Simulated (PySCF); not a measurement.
## Electronic structure of C$_{7}$H$_{12}$ (SMILES C=C(C)C(=C)CC) in real space

```tsv
atom	x (Å)	y (Å)	z (Å)
C	-1.6062	0.1993	-1.2573
C	-1.1664	-0.6950	-0.3653
C	-2.1996	-1.4742	0.4806
C	0.2898	-1.0139	-0.2301
C	0.6461	-2.2506	0.1722
C	1.3823	0.0534	-0.2215
C	1.3473	0.8689	1.0620
H	-2.6646	0.3913	-1.2665
H	-0.8987	0.7373	-1.9546
H	-1.9724	-1.3362	1.5793
H	-3.2022	-1.1367	0.2725
H	-2.0774	-2.5711	0.2775
H	0.0709	-3.1225	0.2657
H	1.6972	-2.4925	0.3744
H	2.2961	-0.4670	-0.2371
H	1.3513	0.7107	-1.0872
H	0.5169	1.5441	1.0162
H	2.3103	1.3374	1.1706
H	1.2086	0.1777	1.8637
```

Geometry: GFN2-xTB, MD frame at 250 fs, 300 K.

These are results of PySCF 2.14.0, PBE0/pcSseg-1, SCF density, gas phase, non-relativistic, not measurements.

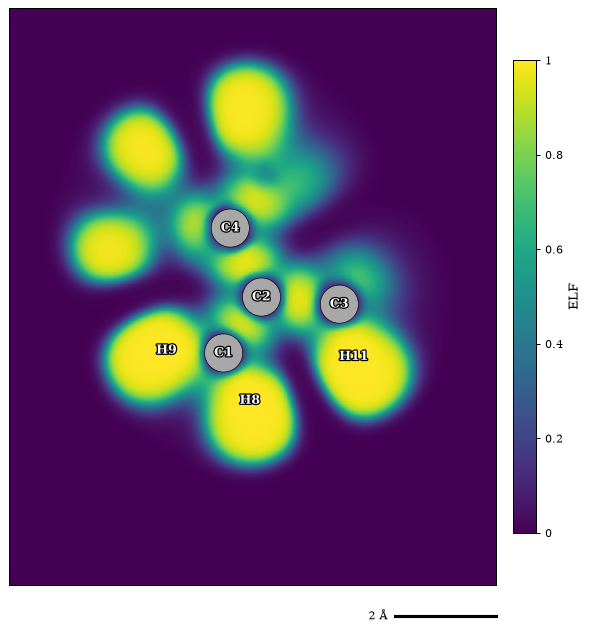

Figure 1. ELF on the plane of atoms C2, C3 and H11. Grey discs cover the atomic cores.

Q: Interpret the plot.

A: The section cuts through C and H sites. C–C (1.34 Å): the ELF peaks at about 0.95 between the atoms (a multiple bond). C–H (1.08 Å): the ELF climbs to about 1 towards the hydrogen, as it does in any bond to H (a covalent bond by its length). C–C (1.50 Å): the ELF peaks at about 0.95 between the atoms; a covalent bond. C–C (1.55 Å): the ELF peaks at about 0.95 between the atoms, as expected for a covalent bond.

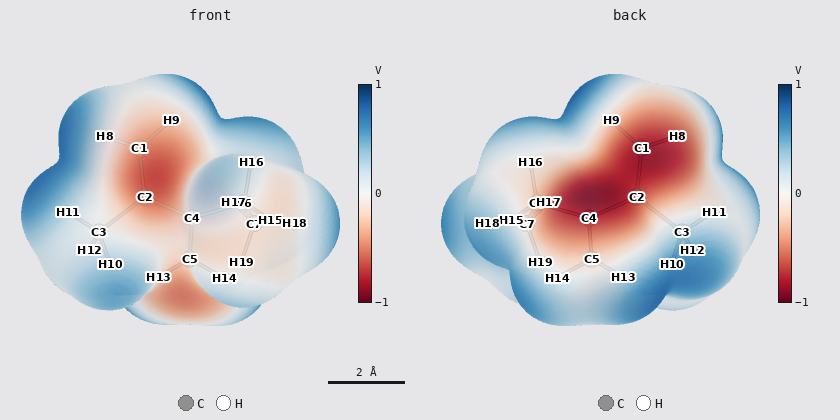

Figure 2. The molecular electrostatic potential painted on the density surface at 0.002 e/bohr³, seen from the front and from behind; the colour scale runs from red (negative) to blue (positive).

Q: Where is the surface potential most negative and most positive?

A: The most negative region (about −0.9 V, or −21 kcal/mol for a unit charge) lies over C1, C2, C4 and C5, the most positive (about +0.8 V, or +18 kcal/mol for a unit charge) over the H atoms.

Q: What dipole moment does the calculation give?

A: Its dipole moment is 0.38 D.

Run time: the PBE0/pcSseg-1 NMR shielding run behind this (19 atoms in its input) took 99 s of wall time on one thread of Intel Xeon at 2.5 GHz, with a peak memory of 0.82 GiB. The host was shared with other jobs, which can slow a run.
